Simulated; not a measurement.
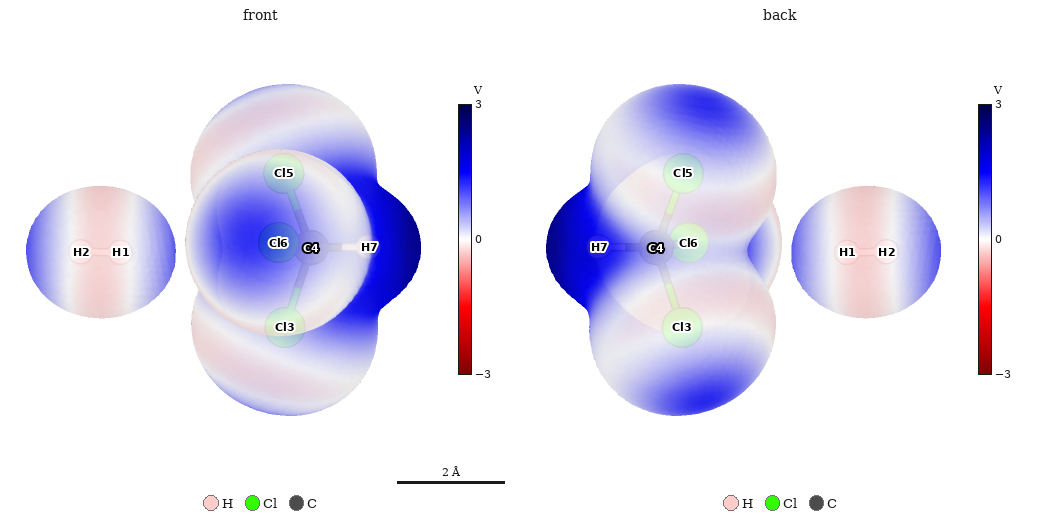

The picture shows: H$_{2}$···CHCl$_{3}$. The electrostatic potential painted on the density surface at 0.004 e/bohr³, seen from the front and from behind; the colour scale runs from red (negative) to blue (positive).

Geometry: PBE0-D4/def2-TZVP.

These are results of RKS PBE0-D4/def2-TZVPPD, not measurements.

```xyz
7

H     0.0847   -0.3254   -2.3574
H     0.1041   -0.4606   -3.0911
Cl   -0.9978    1.4319    0.4219
C    -0.0411    0.1734    1.1934
Cl   -0.7168   -1.4197    0.8781
Cl    1.6424    0.2590    0.6907
H    -0.0755    0.3415    2.2644
```

Which sites attract a positive test charge, and which a negative one?

Answer. A positive charge is drawn to the negative regions and a negative charge to the positive ones. The most negative region (about −0.2 V) lies over H1 and H2, the most positive (about +2.4 V) over H7. Cl3 shows a σ-hole: about +1.4 V at the tip opposite its bond, against about −0.1 V on its flanks. Cl5 shows a σ-hole: about +1.3 V at the tip opposite its bond, against about −0.1 V on its flanks. Cl6 shows a σ-hole: about +1.3 V at the tip opposite its bond, against about 0.0 V on its flanks.

Time and hardware: the PBE0-D4/def2-TZVPPD run behind this (7 atoms in its input) took 3.3 s of wall time on 4 threads of Arm Neoverse V1. The command was `dft run in.yaml --threads 4 --pin off --events-out ev --progress --plain --max-ram 9574MiB`. The host was shared, and the program was a development build.
